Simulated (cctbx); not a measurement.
# What bonding does to the structure factors of ZnF₂

ZnF₂ in the tetragonal space group P4₂/mnm; a = 4.784 Å and c = 3.150 Å. Static structure factors of the conventional cell, from a PBE density from GPAW (a 550 eV cutoff and 4 × 4 × 6 k-points), are set against those of free spherical atoms at the same places. The geometry is the one relaxed with PBE. The right panel gives the relative changes of the structure factors for X-rays and for electrons, without the weakest reflections.

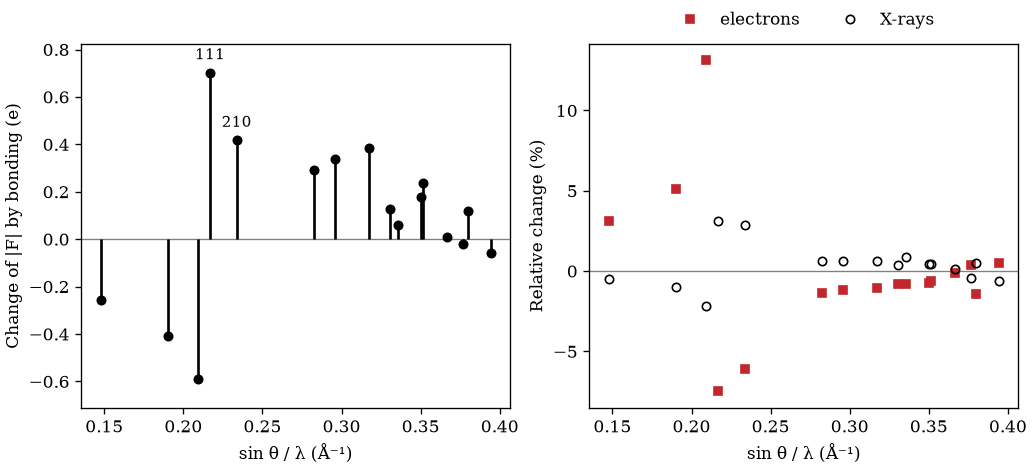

Among the reflections shown the largest change is on 111: |F| goes from 22.70 to 23.40 e, a change of +3.1 %. Electrons feel the nuclei and the electrons together, and at low angles the two nearly cancel, so the same change of density weighs more: for electrons the structure factor of 200 changes by 13.1 %, for X-rays by −2.2 %.

| reflection | d (Å) | free atoms (e) | crystal (e) | change (e) |
| --- | --- | --- | --- | --- |
| 110 | 3.382 | 55.69 | 55.43 | −0.256 |
| 101 | 2.631 | 40.12 | 39.71 | −0.410 |
| 200 | 2.392 | 27.40 | 26.81 | −0.589 |
| 111 | 2.305 | 22.70 | 23.40 | 0.702 |
| 210 | 2.139 | 14.34 | 14.76 | 0.417 |
| 211 | 1.770 | 47.87 | 48.16 | 0.290 |
| 220 | 1.691 | 53.92 | 54.26 | 0.339 |
| 002 | 1.575 | 59.10 | 59.48 | 0.383 |

Values given without a source come from calculations.

Measured cost of this study's runs, whether or not they are used above (ZnF2), on shared hosts:

| program | run | level | atoms | k-mesh | cutoff | hardware | wall time |
| --- | --- | --- | --- | --- | --- | --- | --- |
| GPAW | SCF and density | PBE | 6 | 6×4×4 | 550 eV | 4 MPI ranks of Intel Xeon 6975P-C (Granite Rapids) | 12 s |
| cctbx | structure factors | – | – | – | – | 1 thread of Intel Xeon 6975P-C (Granite Rapids) | 0.83 s |

Each time is that of one step. Some steps read the files of earlier runs, which need not all be listed here.
